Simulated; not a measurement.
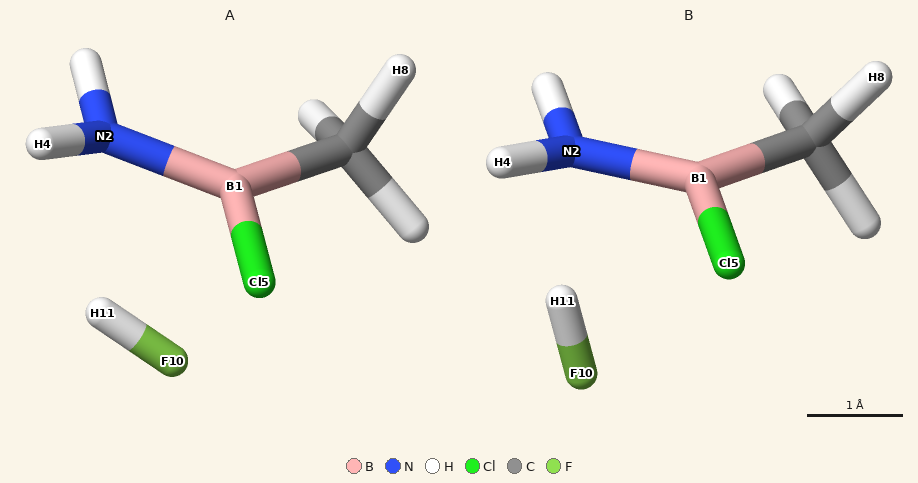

Two geometries of CH$_{6}$BClFN, drawn at one scale. One is the start of a relaxation, the other its converged end. A stick model, seen at a tilt.

Method: RKS BHLYP/def2-SVP. Set-up: no spin polarisation; force threshold 0.03 eV/Å; at most 50 steps.

Q: Which geometry has the lower energy?

A: Structure B is the relaxed one. The run prepares an end point of a later path (reaction) calculation, from a guessed geometry. The F atom moves most after the best rigid fit: 0.55 Å. By element the largest moves are F 0.55 Å, H 0.32 Å, Cl 0.25 Å, N 0.20 Å, C 0.12 Å, B 0.11 Å. Among the contacts that change: B–N 1.475 → 1.408 Å, F–H 0.919 → 0.926 Å. Groups turn about B–C by about 20°. After 13 geometry steps the energy has fallen by 5.38 kcal/mol. Largest force component: 2.3 eV/Å at the start, 0.014 eV/Å at the end.

Limits of the set-up: the start holds two separate molecules, 2.3 Å apart at their closest, whose relative position is a soft coordinate and is computed without a dispersion correction.

Time and hardware: the BHLYP/def2-SVP relaxation behind this (11 atoms in its input) took 45 s of wall time on 2 threads of Arm Neoverse V1, with a peak memory of 0.22 GiB. The host was shared, and the program was a development build.
